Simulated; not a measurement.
# C6CrO6, C5CrO5, C4CrO4 and more: relaxing the atoms

Aim: for C6CrO6, C5CrO5, C4CrO4 and more, 14 runs in a chain (relaxing the atoms).

Program: an electronic-structure code. Level of theory: DFT PBE0, Gaussian basis def2-TZVP, and further levels as typed in the inputs. These are calculated values, not measurements.

## Step 1: The system as given

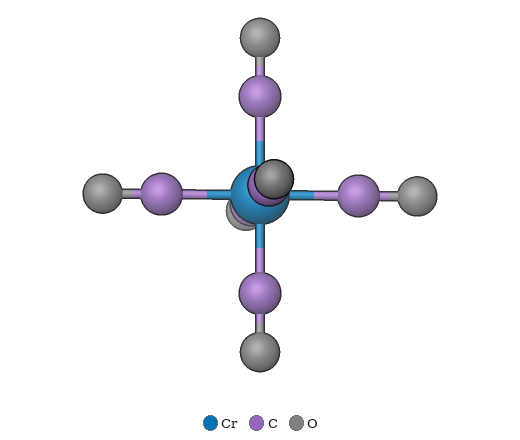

The starting structure, seen from a chosen angle (chromium blue, carbon purple, oxygen grey).

Coordinates:

```xyz
13

Cr    0.0000    0.0000    0.0000
C     1.9100    0.0000    0.0000
C    -1.9100    0.0000    0.0000
C     0.0000    1.9100    0.0000
C     0.0000   -1.9100    0.0000
C     0.0000    0.0000    1.9100
C     0.0000    0.0000   -1.9100
O     3.0500    0.0000    0.0000
O    -3.0500    0.0000    0.0000
O     0.0000    3.0500    0.0000
O     0.0000   -3.0500    0.0000
O     0.0000    0.0000    3.0500
O     0.0000    0.0000   -3.0500
```

## Step 2: Relaxing the atoms: C6CrO6

Input file input.yaml:

```yaml
relax:
  f_tol: 0.001
  max_steps: 200
crystal:
  periodic: [false, false, false]
  atoms:
    - { symbol: Cr, position_ang: [0.0, 0.0, 0.0] }
    - { symbol: C, position_ang: [1.91, 0.0, 0.0] }
    - { symbol: C, position_ang: [-1.91, 0.0, 0.0] }
    - { symbol: C, position_ang: [0.0, 1.91, 0.0] }
    - { symbol: C, position_ang: [0.0, -1.91, 0.0] }
    - { symbol: C, position_ang: [0.0, 0.0, 1.91] }
    - { symbol: C, position_ang: [0.0, 0.0, -1.91] }
    - { symbol: O, position_ang: [3.05, 0.0, 0.0] }
    - { symbol: O, position_ang: [-3.05, 0.0, 0.0] }
    - { symbol: O, position_ang: [0.0, 3.05, 0.0] }
    - { symbol: O, position_ang: [0.0, -3.05, 0.0] }
    - { symbol: O, position_ang: [0.0, 0.0, 3.05] }
    - { symbol: O, position_ang: [0.0, 0.0, -3.05] }
basis:
  gaussian: { orbitals: def2-TZVP }
hamiltonian:
  xc: pbe0
scf:
  lower_state_search: light
```

Started as:

```console
dft run input.yaml --threads 16 --pin off --max-ram 49152MiB --backend cpu --events-out ev --progress --plain --runs-dir out
```

What it wrote:

```text
Warning: RAYON_NUM_THREADS=16 ignored (pool sized by the plan → 16); use --threads N
The last accepted step is kept in <dir> (removed where the run ends without a failure and the disk answers)
Engine: dft, x86_64-unknown-linux-gnu
Functional definition: PBE0
  parameter a = 0.25
  parameter kappa = 0.804
  parameter beta = 0.06672455060314922
  exchange = (1 - a)*pbe_x(kappa = kappa, mu = beta*pi^2/3) + a*exact_x
  correlation = pbe_c(beta = beta)
2475 factors; their error is unknown
mean field evaluation 1: about -46888.6421 eV, gradient 1.2e2 eV
mean field evaluation 2: about -46788.1661 eV, gradient 2.3e2 eV
mean field evaluation 4: about -46887.1501 eV, gradient 1.3e2 eV
mean field evaluation 8: about -46909.1833 eV, gradient 3.8e-1 eV
mean field -46909.18348420 eV, -1723.8806968579 hartree, gradient 1.0e-5 eV, S^2 0.000000; 0 other end points of the search recorded, 0 dependent functions left out
the calculation of the forces begins
reference -46909.18351969 eV, -1723.8806981618 hartree; 54, 54 occupied and 363, 363 virtual orbitals, 2475 factors
relax step   1: F+E_penalty+E_count = -46909.18348420 eV  Δ(F+E_penalty+E_count) = +0.000e0 eV  max|allowed force component| = 4.081e-1 eV/Å  Δτ_max = 0.0000 Å  (55 SCF iters, accepted)
these checks for a lower state are left out or cut short: starts, cluster_reference, orbital_swaps, neighbouring_geometries, increment
2475 factors; their error is unknown
mean field evaluation 16: about -46909.1935 eV, gradient 3.7e-1 eV
mean field -46909.19367273 eV, -1723.8810712793 hartree, gradient 9.4e-6 eV, S^2 0.000000; 0 other end points of the search recorded, 0 dependent functions left out
the calculation of the forces begins
reference -46909.19370820 eV, -1723.8810725828 hartree; 54, 54 occupied and 363, 363 virtual orbitals, 2475 factors
relax step   2: F+E_penalty+E_count = -46909.19367273 eV  Δ(F+E_penalty+E_count) = -1.019e-2 eV  max|allowed force component| = 1.016e-1 eV/Å  Δτ_max = 0.0102 Å  (39 SCF iters, accepted)
these checks for a lower state are left out or cut short: starts, cluster_reference, orbital_swaps, neighbouring_geometries, increment
2475 factors; their error is unknown
mean field -46909.19512082 eV, -1723.8811244957 hartree, gradient 1.0e-5 eV, S^2 0.000000; 0 other end points of the search recorded, 0 dependent functions left out
the calculation of the forces begins
reference -46909.19515630 eV, -1723.8811257994 hartree; 54, 54 occupied and 363, 363 virtual orbitals, 2475 factors
relax step   3: F+E_penalty+E_count = -46909.19512082 eV  Δ(F+E_penalty+E_count) = -1.448e-3 eV  max|allowed force component| = 1.788e-2 eV/Å  Δτ_max = 0.0051 Å  (40 SCF iters, accepted)
these checks for a lower state are left out or cut short: starts, cluster_reference, orbital_swaps, neighbouring_geometries, increment
2475 factors; their error is unknown
mean field evaluation 32: about -46909.1950 eV, gradient 3.7e-1 eV
mean field -46909.19512967 eV, -1723.8811248210 hartree, gradient 1.0e-5 eV, S^2 0.000000; 0 other end points of the search recorded, 0 dependent functions left out
the calculation of the forces begins
reference -46909.19516515 eV, -1723.8811261247 hartree; 54, 54 occupied and 363, 363 virtual orbitals, 2475 factors
relax step   4: F+E_penalty+E_count = -46909.19512967 eV  Δ(F+E_penalty+E_count) = -8.852e-6 eV  max|allowed force component| = 2.066e-4 eV/Å  Δτ_max = 0.0003 Å  (40 SCF iters, accepted)
2475 factors; their error is unknown
mean field evaluation 64: about -46909.1951 eV, gradient 7.6e-4 eV
mean field -46909.19512967 eV, -1723.8811248210 hartree, gradient 1.0e-5 eV, S^2 0.000000; 1 other end points of the search recorded, 0 dependent functions left out
the calculation of the forces begins
reference -46909.19516515 eV, -1723.8811261247 hartree; 54, 54 occupied and 363, 363 virtual orbitals, 2475 factors
Total energy: -46909.19516515 eV, -1723.8811261247 hartree
Atom 0 at    -0.000000     0.000000    -0.000000 Å, force    -0.000000    -0.000000     0.000000 eV/Å
Atom 1 at     1.897809     0.000000    -0.000000 Å, force    -0.000181     0.000000     0.000000 eV/Å
Atom 2 at    -1.897809    -0.000000     0.000000 Å, force     0.000181     0.000000     0.000000 eV/Å
Atom 3 at     0.000000     1.897809    -0.000000 Å, force     0.000000    -0.000181    -0.000000 eV/Å
Atom 4 at    -0.000000    -1.897809    -0.000000 Å, force     0.000000     0.000181     0.000000 eV/Å
Atom 5 at    -0.000000    -0.000000     1.897809 Å, force     0.000000     0.000000    -0.000181 eV/Å
Atom 6 at     0.000000     0.000000    -1.897809 Å, force     0.000000    -0.000000     0.000181 eV/Å
Atom 7 at     3.034610     0.000000    -0.000000 Å, force     0.000207    -0.000000     0.000000 eV/Å
Atom 8 at    -3.034610    -0.000000     0.000000 Å, force    -0.000207    -0.000000    -0.000000 eV/Å
Atom 9 at     0.000000     3.034610    -0.000000 Å, force    -0.000000     0.000207     0.000000 eV/Å
Atom 10 at    -0.000000    -3.034610    -0.000000 Å, force     0.000000    -0.000207    -0.000000 eV/Å
Atom 11 at    -0.000000    -0.000000     3.034610 Å, force     0.000000    -0.000000     0.000207 eV/Å
Atom 12 at     0.000000     0.000000    -3.034610 Å, force    -0.000000    -0.000000    -0.000207 eV/Å
Dipole moment:     0.000000     0.000000     0.000000 e Å
```

Run time: 44 s. Hardware: 16 threads of Intel Xeon Platinum 8259CL at 2.50GHz (Skylake/Cascade Lake), shared host; peak memory 2.7 GiB.

The steps of the relaxation:

```csv
step,energy from step 1 (eV),largest force component (eV/Å)
1,0.0000,0.4081
2,-0.0102,0.1016
3,-0.0116,0.0179
4,-0.0116,0.0002
```

Step 1 is the start.

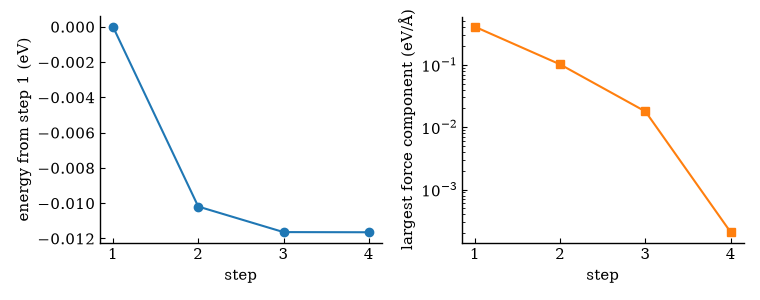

Energy and largest force along the relaxation.

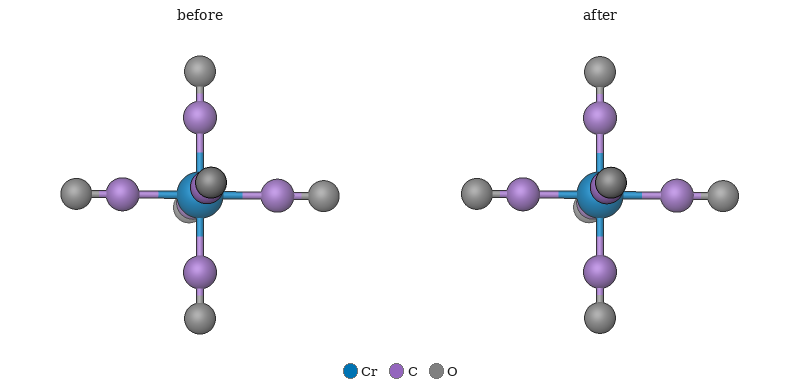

The structure before (left) and after (right) the relaxation, drawn at the same scale. The change is too small to see at this scale.

Before: Bond lengths: Cr1–C2 1.910 Å, Cr1–C3 1.910 Å, Cr1–C4 1.910 Å, Cr1–C5 1.910 Å, Cr1–C6 1.910 Å, Cr1–C7 1.910 Å, C2–O8 1.140 Å, C3–O9 1.140 Å, C4–O10 1.140 Å, C5–O11 1.140 Å, C6–O12 1.140 Å, C7–O13 1.140 Å. Angles (14 of 21 angles, heavy atoms first): Cr1–C2–O8 180.0°, C2–Cr1–C3 180.0°, C2–Cr1–C4 90.0°, C2–Cr1–C5 90.0°, C2–Cr1–C6 90.0°, C2–Cr1–C7 90.0°, C3–Cr1–C4 90.0°, C3–Cr1–C5 90.0°, C3–Cr1–C6 90.0°, C3–Cr1–C7 90.0°, C4–Cr1–C5 180.0°, C4–Cr1–C6 90.0°, C4–Cr1–C7 90.0°, C5–Cr1–C6 90.0°.

After: Bond lengths: Cr1–C2 1.898 Å, Cr1–C3 1.898 Å, Cr1–C4 1.898 Å, Cr1–C5 1.898 Å, Cr1–C6 1.898 Å, Cr1–C7 1.898 Å, C2–O8 1.137 Å, C3–O9 1.137 Å, C4–O10 1.137 Å, C5–O11 1.137 Å, C6–O12 1.137 Å, C7–O13 1.137 Å. Angles (14 of 21 angles, heavy atoms first): Cr1–C2–O8 180.0°, C2–Cr1–C3 180.0°, C2–Cr1–C4 90.0°, C2–Cr1–C5 90.0°, C2–Cr1–C6 90.0°, C2–Cr1–C7 90.0°, C3–Cr1–C4 90.0°, C3–Cr1–C5 90.0°, C3–Cr1–C6 90.0°, C3–Cr1–C7 90.0°, C4–Cr1–C5 180.0°, C4–Cr1–C6 90.0°, C4–Cr1–C7 90.0°, C5–Cr1–C6 90.0°.

## Step 3: Relaxing the atoms: unrestricted PBE0, Gaussian basis def2-TZVP, charge +1

Input file input.yaml:

```yaml
relax:
  f_tol: 0.001
  max_steps: 200
crystal:
  periodic: [false, false, false]
  atoms:
    - { symbol: Cr, position_ang: [0.032487, -0.012235, -0.010563] }
    - { symbol: C, position_ang: [1.948541, 0.017308, -0.046031] }
    - { symbol: C, position_ang: [-1.935104, -0.015224, 0.006381] }
    - { symbol: C, position_ang: [-0.004987, 1.999242, -0.041203] }
    - { symbol: C, position_ang: [-0.006448, -1.977681, 0.022675] }
    - { symbol: C, position_ang: [-0.021998, -0.003449, 1.952443] }
    - { symbol: C, position_ang: [0.000844, 0.011656, -1.992012] }
    - { symbol: O, position_ang: [3.122894, 0.018032, 0.01005] }
    - { symbol: O, position_ang: [-3.081983, -0.013675, -0.002458] }
    - { symbol: O, position_ang: [-0.018715, 3.094642, 0.010607] }
    - { symbol: O, position_ang: [-0.013833, -3.107935, -0.013743] }
    - { symbol: O, position_ang: [-0.016904, -0.013425, 3.099747] }
    - { symbol: O, position_ang: [-0.022346, 0.004688, -3.066804] }
magnetization:
  spin_polarized: true
  initial_magnetization: 1
total_charge: 1
basis:
  gaussian: { orbitals: def2-TZVP }
hamiltonian:
  xc: pbe0
scf:
  lower_state_search: light
```

Started as:

```console
dft run input.yaml --threads 16 --pin off --max-ram 49152MiB --backend cpu --events-out ev --progress --plain --runs-dir out
```

What it wrote:

```text
Warning: RAYON_NUM_THREADS=16 ignored (pool sized by the plan → 16); use --threads N
[... 8 set-up lines as earlier in the session ...]
2475 factors; their error is unknown
mean field evaluation 1: about -46881.5976 eV, gradient 8.0e1 eV
mean field evaluation 2: about -46794.6053 eV, gradient 1.6e2 eV
mean field evaluation 4: about -46889.4834 eV, gradient 6.4e1 eV
mean field evaluation 8: about -46900.2273 eV, gradient 1.2e0 eV
mean field evaluation 16: about -46900.4273 eV, gradient 4.3e-2 eV
mean field evaluation 32: about -46900.4283 eV, gradient 9.2e-5 eV
mean field -46900.42833493 eV, -1723.5589510565 hartree, gradient 1.1e-7 eV, S^2 0.767936; 4 other end points of the search recorded, 0 dependent functions left out
the calculation of the forces begins
reference -46900.42836755 eV, -1723.5589522553 hartree; 54, 53 occupied and 363, 364 virtual orbitals, 2475 factors
relax step   1: F+E_penalty+E_count = -46900.42833493 eV  Δ(F+E_penalty+E_count) = +0.000e0 eV  max|allowed force component| = 6.976e0 eV/Å  Δτ_max = 0.0000 Å  (273 SCF iters, accepted)
these checks for a lower state are left out or cut short: starts, cluster_reference, orbital_swaps, neighbouring_geometries, increment
2475 factors; their error is unknown
mean field evaluation 64: about -46900.8676 eV, gradient 5.5e-4 eV
mean field -46900.86761696 eV, -1723.5750943735 hartree, gradient 3.5e-7 eV, S^2 0.766961; 0 other end points of the search recorded, 0 dependent functions left out
the calculation of the forces begins
reference -46900.86764963 eV, -1723.5750955739 hartree; 54, 53 occupied and 363, 364 virtual orbitals, 2475 factors
relax step   2: F+E_penalty+E_count = -46900.86761696 eV  Δ(F+E_penalty+E_count) = -4.393e-1 eV  max|allowed force component| = 8.707e-1 eV/Å  Δτ_max = 0.1150 Å  (156 SCF iters, accepted)
these checks for a lower state are left out or cut short: starts, cluster_reference, orbital_swaps, neighbouring_geometries, increment
2475 factors; their error is unknown
mean field -46900.88690871 eV, -1723.5758033322 hartree, gradient 8.2e-6 eV, S^2 0.766753; 0 other end points of the search recorded, 0 dependent functions left out
the calculation of the forces begins
reference -46900.88694141 eV, -1723.5758045337 hartree; 54, 53 occupied and 363, 364 virtual orbitals, 2475 factors
relax step   3: F+E_penalty+E_count = -46900.88690871 eV  Δ(F+E_penalty+E_count) = -1.929e-2 eV  max|allowed force component| = 2.739e-1 eV/Å  Δτ_max = 0.0503 Å  (91 SCF iters, accepted)
these checks for a lower state are left out or cut short: starts, cluster_reference, orbital_swaps, neighbouring_geometries, increment
2475 factors; their error is unknown
mean field evaluation 96: about -46900.8998 eV, gradient 4.4e-4 eV
mean field -46900.89975005 eV, -1723.5762752426 hartree, gradient 1.4e-5 eV, S^2 0.766690; 0 other end points of the search recorded, 0 dependent functions left out
the calculation of the forces begins
reference -46900.89978291 eV, -1723.5762764501 hartree; 54, 53 occupied and 363, 364 virtual orbitals, 2475 factors
relax step   4: F+E_penalty+E_count = -46900.89975005 eV  Δ(F+E_penalty+E_count) = -1.284e-2 eV  max|allowed force component| = 7.412e-1 eV/Å  Δτ_max = 0.1737 Å  (96 SCF iters, accepted)
these checks for a lower state are left out or cut short: starts, cluster_reference, orbital_swaps, neighbouring_geometries, increment
2475 factors; their error is unknown
mean field -46900.90011255 eV, -1723.5762885642 hartree, gradient 7.8e-6 eV, S^2 0.766151; 0 other end points of the search recorded, 0 dependent functions left out
the calculation of the forces begins
reference -46900.90014528 eV, -1723.5762897671 hartree; 54, 53 occupied and 363, 364 virtual orbitals, 2475 factors
relax step   5: F+E_penalty+E_count = -46900.90011255 eV  Δ(F+E_penalty+E_count) = -3.625e-4 eV  max|allowed force component| = 3.069e-1 eV/Å  Δτ_max = 0.1041 Å  (86 SCF iters, accepted)
these checks for a lower state are left out or cut short: starts, cluster_reference, orbital_swaps, neighbouring_geometries, increment
2475 factors; their error is unknown
mean field evaluation 128: about -46900.9229 eV, gradient 1.8e-5 eV
mean field -46900.92286379 eV, -1723.5771246568 hartree, gradient 1.9e-5 eV, S^2 0.766542; 0 other end points of the search recorded, 0 dependent functions left out
the calculation of the forces begins
reference -46900.92289661 eV, -1723.5771258630 hartree; 54, 53 occupied and 363, 364 virtual orbitals, 2475 factors
relax step   6: F+E_penalty+E_count = -46900.92286379 eV  Δ(F+E_penalty+E_count) = -2.275e-2 eV  max|allowed force component| = 4.103e-2 eV/Å  Δτ_max = 0.0698 Å  (80 SCF iters, accepted)
these checks for a lower state are left out or cut short: starts, cluster_reference, orbital_swaps, neighbouring_geometries, increment
2475 factors; their error is unknown
mean field -46900.92496495 eV, -1723.5772018731 hartree, gradient 9.6e-6 eV, S^2 0.766316; 0 other end points of the search recorded, 0 dependent functions left out
the calculation of the forces begins
reference -46900.92499772 eV, -1723.5772030775 hartree; 54, 53 occupied and 363, 364 virtual orbitals, 2475 factors
relax step   7: F+E_penalty+E_count = -46900.92496495 eV  Δ(F+E_penalty+E_count) = -2.101e-3 eV  max|allowed force component| = 9.963e-3 eV/Å  Δτ_max = 0.0253 Å  (76 SCF iters, accepted)
these checks for a lower state are left out or cut short: starts, cluster_reference, orbital_swaps, neighbouring_geometries, increment
2475 factors; their error is unknown
mean field -46900.92535836 eV, -1723.5772163306 hartree, gradient 9.0e-6 eV, S^2 0.766321; 0 other end points of the search recorded, 0 dependent functions left out
the calculation of the forces begins
reference -46900.92539111 eV, -1723.5772175343 hartree; 54, 53 occupied and 363, 364 virtual orbitals, 2475 factors
relax step   8: F+E_penalty+E_count = -46900.92535836 eV  Δ(F+E_penalty+E_count) = -3.934e-4 eV  max|allowed force component| = 9.777e-3 eV/Å  Δτ_max = 0.0159 Å  (74 SCF iters, accepted)
these checks for a lower state are left out or cut short: starts, cluster_reference, orbital_swaps, neighbouring_geometries, increment
2475 factors; their error is unknown
mean field evaluation 160: about -46900.9254 eV, gradient 2.1e-5 eV
mean field -46900.92536657 eV, -1723.5772166323 hartree, gradient 4.1e-6 eV, S^2 0.766318; 0 other end points of the search recorded, 0 dependent functions left out
the calculation of the forces begins
reference -46900.92539932 eV, -1723.5772178360 hartree; 54, 53 occupied and 363, 364 virtual orbitals, 2475 factors
relax step   9: F+E_penalty+E_count = -46900.92536657 eV  Δ(F+E_penalty+E_count) = -8.211e-6 eV  max|allowed force component| = 3.062e-3 eV/Å  Δτ_max = 0.0013 Å  (66 SCF iters, accepted)
these checks for a lower state are left out or cut short: starts, cluster_reference, orbital_swaps, neighbouring_geometries, increment
2475 factors; their error is unknown
mean field -46900.92536848 eV, -1723.5772167028 hartree, gradient 1.7e-5 eV, S^2 0.766324; 0 other end points of the search recorded, 0 dependent functions left out
the calculation of the forces begins
reference -46900.92540124 eV, -1723.5772179065 hartree; 54, 53 occupied and 363, 364 virtual orbitals, 2475 factors
relax step  10: F+E_penalty+E_count = -46900.92536848 eV  Δ(F+E_penalty+E_count) = -1.917e-6 eV  max|allowed force component| = 4.439e-4 eV/Å  Δτ_max = 0.0011 Å  (61 SCF iters, accepted)
2475 factors; their error is unknown
mean field evaluation 192: about -46900.7287 eV, gradient 1.7e-1 eV
mean field evaluation 224: about -46900.7106 eV, gradient 3.5e0 eV
mean field -46900.92536848 eV, -1723.5772167028 hartree, gradient 1.7e-5 eV, S^2 0.766324; 5 other end points of the search recorded, 0 dependent functions left out
the calculation of the forces begins
reference -46900.92540124 eV, -1723.5772179065 hartree; 54, 53 occupied and 363, 364 virtual orbitals, 2475 factors
Total energy: -46900.92540124 eV, -1723.5772179065 hartree
Atom 0 at    -0.001372     0.000171    -0.005483 Å, force    -0.000146    -0.000031     0.000027 eV/Å
Atom 1 at     1.967317     0.079709    -0.078275 Å, force    -0.000278    -0.000265     0.000315 eV/Å
Atom 2 at    -1.970071    -0.079199     0.067331 Å, force     0.000124     0.000023     0.000145 eV/Å
Atom 3 at     0.060506     1.969639     0.063982 Å, force     0.000033    -0.000057     0.000127 eV/Å
Atom 4 at    -0.063384    -1.969292    -0.074912 Å, force     0.000444     0.000116    -0.000405 eV/Å
Atom 5 at    -0.070199     0.071348     1.963702 Å, force     0.000100     0.000384    -0.000000 eV/Å
Atom 6 at     0.067651    -0.071246    -1.974636 Å, force    -0.000100    -0.000302    -0.000082 eV/Å
Atom 7 at     3.087603     0.137436    -0.132086 Å, force     0.000133     0.000024    -0.000108 eV/Å
Atom 8 at    -3.090356    -0.136793     0.121311 Å, force    -0.000050     0.000012    -0.000160 eV/Å
Atom 9 at     0.108170     3.090486     0.115918 Å, force    -0.000043    -0.000075    -0.000005 eV/Å
Atom 10 at    -0.111100    -3.090137    -0.126853 Å, force    -0.000113     0.000068     0.000107 eV/Å
Atom 11 at    -0.121835     0.124177     3.084332 Å, force    -0.000021    -0.000056    -0.000205 eV/Å
Atom 12 at     0.119517    -0.124355    -3.095244 Å, force    -0.000081     0.000161     0.000244 eV/Å
Dipole moment:    -0.000048     0.000029     0.000031 e Å
```

It took 7.9 min on 16 threads of Intel Xeon Platinum 8259CL at 2.50GHz (Skylake/Cascade Lake), shared host; peak memory 4.5 GiB.

Step by step:

```
step  E - E(step 1) (eV)  largest force component (eV/Å)
   1              0.0000                          6.9763
   2             -0.4393                          0.8707
   3             -0.4586                          0.2739
   4             -0.4714                          0.7412
   5             -0.4718                          0.3069
   6             -0.4945                          0.0410
   7             -0.4966                          0.0100
   8             -0.4970                          0.0098
   9             -0.4970                          0.0031
  10             -0.4970                          0.0004
```

Step 1 is the start.

Before: Bond lengths: Cr1–C2 1.917 Å, Cr1–C3 1.968 Å, Cr1–C4 2.012 Å, Cr1–C5 1.966 Å, Cr1–C6 1.964 Å, Cr1–C7 1.982 Å, C2–O8 1.176 Å, C3–O9 1.147 Å, C4–O10 1.097 Å, C5–O11 1.131 Å, C6–O12 1.147 Å, C7–O13 1.075 Å. Angles (14 of 21 angles, heavy atoms first): Cr1–C2–O8 176.1°, C2–Cr1–C3 179.0°, C2–Cr1–C4 90.2°, C2–Cr1–C5 92.0°, C2–Cr1–C6 92.6°, C2–Cr1–C7 89.8°, C3–Cr1–C4 89.0°, C3–Cr1–C5 88.8°, C3–Cr1–C6 87.9°, C3–Cr1–C7 89.6°, C4–Cr1–C5 177.8°, C4–Cr1–C6 90.6°, C4–Cr1–C7 88.4°, C5–Cr1–C6 89.3°.

After: Bond lengths: Cr1–C2 1.972 Å, Cr1–C3 1.972 Å, Cr1–C4 1.972 Å, Cr1–C5 1.972 Å, Cr1–C6 1.972 Å, Cr1–C7 1.972 Å, C2–O8 1.123 Å, C3–O9 1.123 Å, C4–O10 1.123 Å, C5–O11 1.123 Å, C6–O12 1.123 Å, C7–O13 1.123 Å. Angles (14 of 21 angles, heavy atoms first): Cr1–C2–O8 179.1°, C2–Cr1–C3 180.0°, C2–Cr1–C4 86.0°, C2–Cr1–C5 94.0°, C2–Cr1–C6 94.0°, C2–Cr1–C7 86.0°, C3–Cr1–C4 94.0°, C3–Cr1–C5 86.0°, C3–Cr1–C6 86.0°, C3–Cr1–C7 94.0°, C4–Cr1–C5 180.0°, C4–Cr1–C6 86.0°, C4–Cr1–C7 94.0°, C5–Cr1–C6 94.0°.

[end of part 1 of 4]
